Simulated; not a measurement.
**Geometry relaxation of CH₆NSi (charge +1)**

CH₆NSi, charge +1, SMILES C=[NH+][SiH3], computed with RKS PBE0-D4/6-31G*.

It belongs to a series of runs on one base structure; here: end point B relaxed. Figures and captions count atoms from 1; the log counts them from 0 in places.

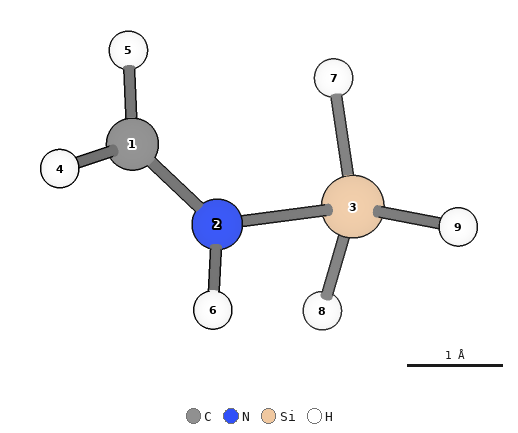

The input geometry (ball-and-stick view, seen at a tilt; atoms are numbered from 1 in the order of the input). Bond lengths as drawn: C–H 1.08 to 1.09 Å, C–N 1.26 Å, H–N 1.02 Å, H–Si 1.46 Å and N–Si 1.88 Å.

**Input file**
```yaml
crystal:
  periodic: [false, false, false]
  atoms:
    - { symbol: C, position_ang: [-0.76858, 0.67522, -1.06398] }
    - { symbol: "N", position_ang: [0.28213, 0.29861, -0.47555] }
    - { symbol: Si, position_ang: [2.0651, 0.60657, -0.97815] }
    - { symbol: H, position_ang: [-1.7346, 0.41663, -0.64818] }
    - { symbol: H, position_ang: [-0.7545, 1.25411, -1.98195] }
    - { symbol: H, position_ang: [0.16347, -0.24131, 0.3817] }
    - { symbol: H, position_ang: [1.90352, 1.38238, -2.20017] }
    - { symbol: H, position_ang: [2.5061, -0.77475, -1.1216] }
    - { symbol: H, position_ang: [2.51993, 1.3199, 0.20826] }
total_charge: 1
basis:
  gaussian: { orbitals: "6-31G*" }
hamiltonian:
  xc: pbe0
  dispersion: d4
relax:
  f_tol: 0.015
  max_steps: 40
```

Run on 1 thread of Intel Xeon (Emerald Rapids), 360 GiB of memory available, shared host.

Launch command:
```bash
dft run input.yaml --threads 1 --pin off --max-ram 2048MiB --backend cpu --events-out ev --progress --plain --runs-dir out
```

**Log**
```
The last accepted step is kept in [file] (removed where the run ends without a failure and the disk answers)
Engine: dft, x86_64-unknown-linux-gnu
Functional definition: PBE0
  parameter a = 0.25
  parameter kappa = 0.804
  parameter beta = 0.06672455060314922
  exchange = (1 - a)*pbe_x(kappa = kappa, mu = beta*pi^2/3) + a*exact_x
  correlation = pbe_c(beta = beta)
701 factors; integrals over basis functions are off by at most 6.9e-4 eV
mean field evaluation 1: about -10481.0392 eV, gradient 5.8e1 eV
mean field evaluation 2: about -10474.2390 eV, gradient 7.8e1 eV
mean field evaluation 4: about -10487.9796 eV, gradient 3.4e0 eV
mean field evaluation 8: about -10488.0081 eV, gradient 7.0e-2 eV
mean field -10488.00815861 eV, -385.4271908017 hartree, gradient 3.5e-5 eV, S^2 0.000000; 0 other end points of the search recorded, 0 dependent functions left out
the calculation of the forces begins
reference -10488.00818122 eV, -385.4271916325 hartree; 16, 16 occupied and 45, 45 virtual orbitals, 701 factors
relax step   1: F+E_penalty+E_count = -10488.10300600 eV  Δ(F+E_penalty+E_count) = +0.000e0 eV  max|allowed force component| = 1.160e0 eV/Å  Δτ_max = 0.0000 Å  (23 SCF iters, accepted)
these checks for a lower state are left out or cut short: starts, cluster_reference, orbital_swaps, neighbouring_geometries, increment
701 factors; integrals over basis functions are off by at most 7.0e-4 eV
mean field evaluation 16: about -10488.0545 eV, gradient 1.3e-2 eV
mean field -10488.05586325 eV, -385.4289439148 hartree, gradient 3.5e-5 eV, S^2 0.000000; 0 other end points of the search recorded, 0 dependent functions left out
the calculation of the forces begins
reference -10488.05588600 eV, -385.4289447509 hartree; 16, 16 occupied and 45, 45 virtual orbitals, 701 factors
relax step   2: F+E_penalty+E_count = -10488.15016171 eV  Δ(F+E_penalty+E_count) = -4.716e-2 eV  max|allowed force component| = 5.314e-1 eV/Å  Δτ_max = 0.0818 Å  (22 SCF iters, accepted)
these checks for a lower state are left out or cut short: starts, cluster_reference, orbital_swaps, neighbouring_geometries, increment
701 factors; integrals over basis functions are off by at most 7.0e-4 eV
mean field -10488.06167346 eV, -385.4291574363 hartree, gradient 2.8e-5 eV, S^2 0.000000; 0 other end points of the search recorded, 0 dependent functions left out
the calculation of the forces begins
reference -10488.06169620 eV, -385.4291582717 hartree; 16, 16 occupied and 45, 45 virtual orbitals, 701 factors
relax step   3: F+E_penalty+E_count = -10488.15612415 eV  Δ(F+E_penalty+E_count) = -5.962e-3 eV  max|allowed force component| = 1.572e-1 eV/Å  Δτ_max = 0.0271 Å  (24 SCF iters, accepted)
these checks for a lower state are left out or cut short: starts, cluster_reference, orbital_swaps, neighbouring_geometries, increment
701 factors; integrals over basis functions are off by at most 7.0e-4 eV
mean field -10488.06331881 eV, -385.4292179017 hartree, gradient 3.0e-5 eV, S^2 0.000000; 0 other end points of the search recorded, 0 dependent functions left out
the calculation of the forces begins
reference -10488.06334150 eV, -385.4292187356 hartree; 16, 16 occupied and 45, 45 virtual orbitals, 701 factors
relax step   4: F+E_penalty+E_count = -10488.15794087 eV  Δ(F+E_penalty+E_count) = -1.817e-3 eV  max|allowed force component| = 5.008e-2 eV/Å  Δτ_max = 0.0333 Å  (23 SCF iters, accepted)
these checks for a lower state are left out or cut short: starts, cluster_reference, orbital_swaps, neighbouring_geometries, increment
701 factors; integrals over basis functions are off by at most 7.0e-4 eV
mean field evaluation 32: about -10488.0635 eV, gradient 3.3e-4 eV
mean field -10488.06349471 eV, -385.4292243657 hartree, gradient 1.0e-5 eV, S^2 0.000000; 0 other end points of the search recorded, 0 dependent functions left out
the calculation of the forces begins
reference -10488.06351740 eV, -385.4292251995 hartree; 16, 16 occupied and 45, 45 virtual orbitals, 701 factors
relax step   5: F+E_penalty+E_count = -10488.15815689 eV  Δ(F+E_penalty+E_count) = -2.160e-4 eV  max|allowed force component| = 1.792e-2 eV/Å  Δτ_max = 0.0119 Å  (21 SCF iters, accepted)
these checks for a lower state are left out or cut short: starts, cluster_reference, orbital_swaps, neighbouring_geometries, increment
701 factors; integrals over basis functions are off by at most 7.0e-4 eV
mean field -10488.06351787 eV, -385.4292252170 hartree, gradient 1.4e-5 eV, S^2 0.000000; 0 other end points of the search recorded, 0 dependent functions left out
the calculation of the forces begins
reference -10488.06354057 eV, -385.4292260510 hartree; 16, 16 occupied and 45, 45 virtual orbitals, 701 factors
relax step   6: F+E_penalty+E_count = -10488.15816535 eV  Δ(F+E_penalty+E_count) = -8.468e-6 eV  max|allowed force component| = 7.598e-3 eV/Å  Δτ_max = 0.0042 Å  (20 SCF iters, accepted)
```

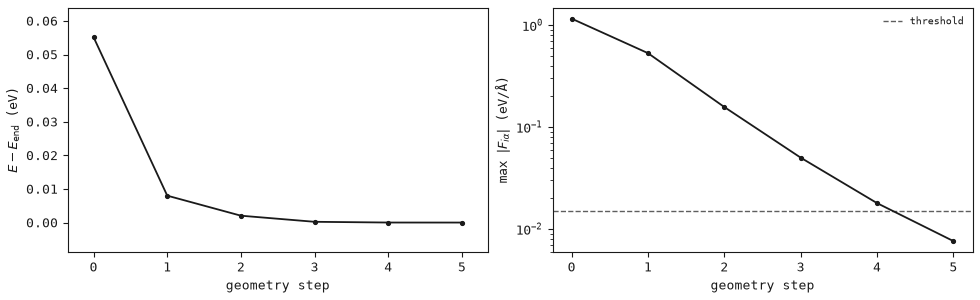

Progress of the relaxation, step by step (the first geometry is step 0 here and step 1 in the log).

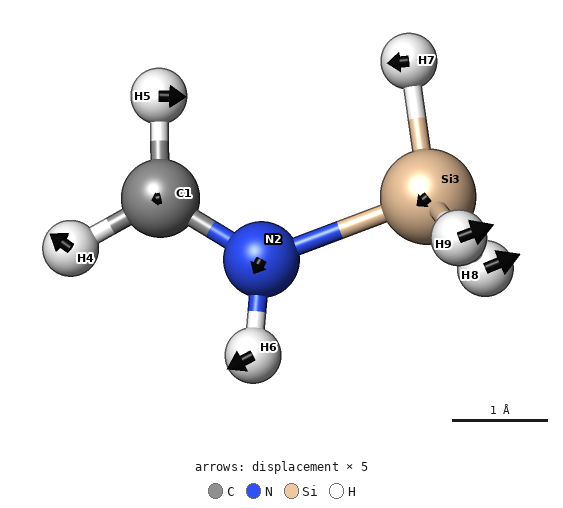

The starting structure with the displacements as black arrows, magnified 5 times (ball-and-stick view, seen on its broad side). The two geometries are laid on each other by the best rigid fit. H8 moves most after the best rigid fit: 0.081 Å. By element the largest moves are H 0.081 Å, N 0.035 Å, Si 0.032 Å, C 0.020 Å. Distances before and after: Si3–H7 1.456 → 1.475 Å, C1–N2 1.262 → 1.279 Å, C1–H4 1.083 → 1.089 Å. Among the angles that change: N2–Si3–H8 99.1° → 103.2°, N2–C1–H5 122.9° → 119.7°, Si3–N2–H6 115.0° → 117.6°. The energy falls by 0.055 eV in 5 geometry steps. The largest force component goes from 1.2 to 0.0076 eV/Å. (Atoms are counted from 1 in the order of the input.)

```
701 factors; integrals over basis functions are off by at most 7.0e-4 eV
mean field -10488.06351787 eV, -385.4292252170 hartree, gradient 1.4e-5 eV, S^2 0.000000; 1 other end points of the search recorded, 0 dependent functions left out
the calculation of the forces begins
reference -10488.06354057 eV, -385.4292260510 hartree; 16, 16 occupied and 45, 45 virtual orbitals, 701 factors
Total energy: -10488.15818805 eV, -385.4327042818 hartree
Atom 0 at    -0.788387     0.672772    -1.061754 Å, force    -0.001995     0.002068    -0.003414 eV/Å
Atom 1 at     0.264404     0.283584    -0.449454 Å, force    -0.002103    -0.004274     0.006875 eV/Å
Atom 2 at     2.039615     0.596008    -0.962422 Å, force    -0.001336     0.007598     0.000432 eV/Å
Atom 3 at    -1.778830     0.434400    -0.677384 Å, force     0.000486     0.003373     0.001500 eV/Å
Atom 4 at    -0.695410     1.250237    -1.979883 Å, force     0.000170    -0.003716    -0.000001 eV/Å
Atom 5 at     0.106589    -0.252816     0.407311 Å, force     0.003728    -0.001033    -0.007511 eV/Å
Atom 6 at     1.856807     1.382978    -2.196374 Å, force    -0.000578    -0.001311    -0.000586 eV/Å
Atom 7 at     2.581856    -0.762616    -1.146794 Å, force    -0.000790    -0.001253     0.001978 eV/Å
Atom 8 at     2.595927     1.332812     0.187134 Å, force     0.002418    -0.001452     0.000727 eV/Å
Dipole moment:    -0.568412    -0.065601     0.108243 e Å
```

**Trajectory as extended XYZ (Å, eV, eV/Å), 6 frames, from step=1 to step=6**
```
9
Properties=species:S:1:pos:R:3:forces:R:3 step=1 energy=-10488.10301
C    -0.7686    0.6752   -1.0640   -1.1597   0.1335  -0.2135
N     0.2821    0.2986   -0.4755    1.1592  -0.1012   0.1601
Si    2.0651    0.6066   -0.9781   -0.5610  -0.1287   0.2054
H    -1.7346    0.4166   -0.6482   -0.2568  -0.0248   0.0463
H    -0.7545    1.2541   -1.9820    0.2808   0.0606  -0.0957
H     0.1635   -0.2413    0.3817   -0.1692  -0.0512   0.0792
H     1.9035    1.3824   -2.2002    0.0453   0.2018  -0.3159
H     2.5061   -0.7748   -1.1216    0.3301  -0.2710  -0.0752
H     2.5199    1.3199    0.2083    0.3312   0.1809   0.2092
9
Properties=species:S:1:pos:R:3:forces:R:3 step=2 energy=-10488.15016
C    -0.8031    0.6739   -1.0636   -0.3986   0.0332  -0.0153
N     0.2554    0.2927   -0.4661    0.5314  -0.0170   0.0093
Si    2.0444    0.5967   -0.9626    0.0009  -0.0189   0.0272
H    -1.7813    0.4243   -0.6574   -0.0414  -0.0110   0.0048
H    -0.7578    1.2548   -1.9826    0.1676  -0.0013  -0.0091
H     0.1225   -0.2478    0.3910   -0.1144  -0.0117   0.0221
H     1.9166    1.3819   -2.1993   -0.0710   0.0436  -0.0679
H     2.5864   -0.7635   -1.1319   -0.0372  -0.0288   0.0016
H     2.5994    1.3243    0.1928   -0.0374   0.0119   0.0274
9
Properties=species:S:1:pos:R:3:forces:R:3 step=3 energy=-10488.15612
C    -0.7972    0.6766   -1.0608   -0.1157  -0.0690   0.0055
N     0.2623    0.2895   -0.4602    0.1572   0.0315  -0.0245
Si    2.0452    0.5972   -0.9640   -0.0278   0.0012   0.0023
H    -1.7809    0.4261   -0.6653    0.0130   0.0224   0.0034
H    -0.7308    1.2532   -1.9821    0.0819   0.0061   0.0253
H     0.1199   -0.2508    0.3965   -0.0617   0.0026  -0.0043
H     1.8904    1.3841   -2.2026   -0.0191  -0.0103   0.0160
H     2.5802   -0.7676   -1.1358   -0.0148   0.0253  -0.0003
H     2.5934    1.3290    0.1946   -0.0131  -0.0099  -0.0233
9
Properties=species:S:1:pos:R:3:forces:R:3 step=4 energy=-10488.15794
C    -0.7910    0.6726   -1.0597    0.0304   0.0308  -0.0501
N     0.2635    0.2833   -0.4521    0.0435  -0.0014   0.0101
Si    2.0395    0.5972   -0.9639    0.0067  -0.0113   0.0171
H    -1.7797    0.4346   -0.6754   -0.0495  -0.0161   0.0287
H    -0.6981    1.2511   -1.9760   -0.0126   0.0190  -0.0332
H     0.1083   -0.2548    0.4029    0.0014  -0.0267   0.0356
H     1.8650    1.3821   -2.2000   -0.0139   0.0019  -0.0026
H     2.5813   -0.7627   -1.1427   -0.0030   0.0046  -0.0009
H     2.5937    1.3339    0.1872   -0.0030  -0.0007  -0.0047
9
Properties=species:S:1:pos:R:3:forces:R:3 step=5 energy=-10488.15816
C    -0.7877    0.6735   -1.0616   -0.0171  -0.0041   0.0057
N     0.2643    0.2819   -0.4496    0.0098   0.0113  -0.0179
Si    2.0390    0.5965   -0.9622    0.0027  -0.0019  -0.0031
H    -1.7790    0.4375   -0.6770    0.0113   0.0004  -0.0047
H    -0.6938    1.2508   -1.9799    0.0016  -0.0014   0.0072
H     0.1075   -0.2565    0.4055   -0.0104  -0.0057   0.0131
H     1.8535    1.3816   -2.1970    0.0039  -0.0008   0.0013
H     2.5830   -0.7618   -1.1443   -0.0004  -0.0001  -0.0017
H     2.5959    1.3340    0.1866   -0.0013   0.0024   0.0002
9
Properties=species:S:1:pos:R:3:forces:R:3 step=6 energy=-10488.15817
C    -0.7884    0.6728   -1.0618   -0.0020   0.0021  -0.0034
N     0.2644    0.2836   -0.4495   -0.0021  -0.0043   0.0069
Si    2.0396    0.5960   -0.9624   -0.0013   0.0076   0.0004
H    -1.7788    0.4344   -0.6774    0.0005   0.0034   0.0015
H    -0.6954    1.2502   -1.9799    0.0002  -0.0037   0.0000
H     0.1066   -0.2528    0.4073    0.0037  -0.0010  -0.0075
H     1.8568    1.3830   -2.1964   -0.0006  -0.0013  -0.0006
H     2.5819   -0.7626   -1.1468   -0.0008  -0.0013   0.0020
H     2.5959    1.3328    0.1871    0.0024  -0.0015   0.0007
```

**Results in brief**

| quantity | value |
| --- | --- |
| outcome | converged |
| total energy | −10488.1582 eV |
| mean-field energy | −10488.0635 eV |
| largest force (length of the vector) at the end | 0.008 eV/Å |
| wall time | 11 s |
| peak memory | 0.16 GiB |
